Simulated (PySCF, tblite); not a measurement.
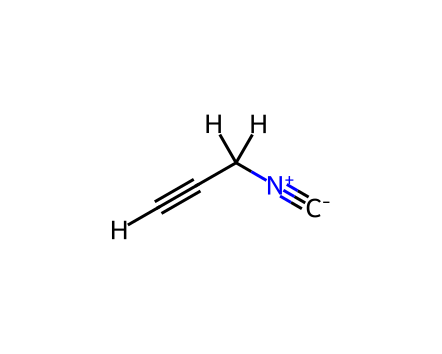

Write the SMILES.

Answer. [C-]#[N+]CC#C

Give the formula, hydrogens included.

Answer. C4H3N.

An optimisation with GFN2-xTB gave a structure of which point group?

Answer. Cs.

The parts below concern this one geometry. Atoms keep their numbers from picture to picture. Computed geometry: GFN2-xTB optimisation. A GFN2-xTB frequency run at this geometry shows a minimum.

Bond orders

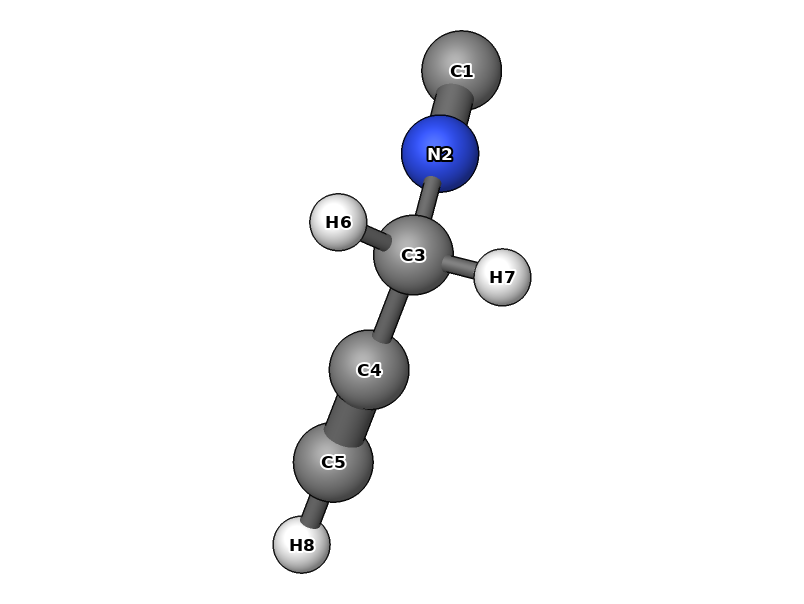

The thickness of each stick grows with its Mayer bond order. A GFN2-xTB frequency run at this geometry shows a minimum. Computed with PBE0/pcSseg-1 (PySCF 2.14.0).

Which bond has the highest Mayer bond order?

Answer. C4–C5, 2.59, at a length of 1.196 Å.

List the Mayer bond orders of C1–N2, N2–C3, C3–C4, C3–H6, C4–C5, C5–H8 (one bond of each equivalent set).

| bond | Mayer order | length (Å) |
| --- | --- | --- |
| C1–N2 | 2.34 | 1.161 |
| N2–C3 | 0.89 | 1.406 |
| C3–C4 | 1.06 | 1.453 |
| C3–H6 | 0.91 | 1.097 |
| C4–C5 | 2.59 | 1.196 |
| C5–H8 | 1.13 | 1.049 |

Electronic properties

A GFN2-xTB frequency run at this geometry shows a minimum. Method: PBE0/pcSseg-1, gas phase (PySCF 2.14.0).

Computed properties:

- dipole moment: 3.50 D
- HOMO energy (Kohn–Sham orbital): −8.51 eV
- LUMO energy (Kohn–Sham orbital): 0.15 eV
- HOMO–LUMO gap: 8.66 eV

Quadrupole coupling

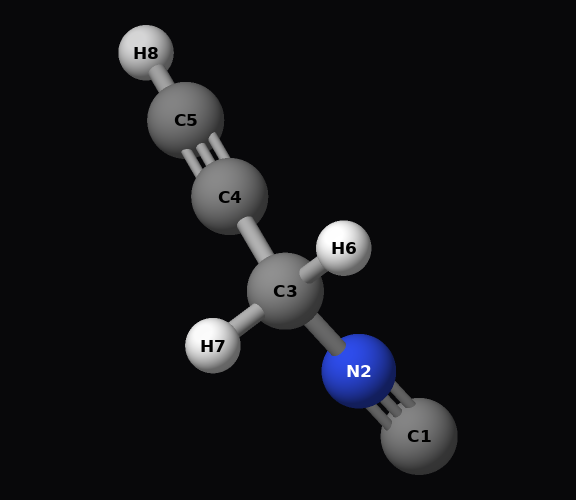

A GFN2-xTB frequency run at this geometry shows a minimum. Electric field gradients from the ground-state density, PBE0/pcSseg-1 (PySCF 2.14.0), non-relativistic apart from any core potentials.

Give the largest field-gradient component, the quadrupole coupling constant and the asymmetry for 14N at N2 (Q = 20.44 mb), 2H at H6 (Q = 2.86 mb), 2H at H8 (Q = 2.86 mb).

```json
{"atom": "N2", "V_zz (a.u.)": "0.192", "e²qQ/h (MHz)": "0.921", "η": "0.05"}
{"atom": "H6", "V_zz (a.u.)": "0.284", "e²qQ/h (MHz)": "0.191", "η": "0.06"}
{"atom": "H8", "V_zz (a.u.)": "0.395", "e²qQ/h (MHz)": "0.265", "η": "0.01"}
```

Timing: one of the runs behind this, the PBE0/pcSseg-1 NMR shielding run (8 atoms in its input), took 5.7 s (wall time) on one thread (processor not recorded).
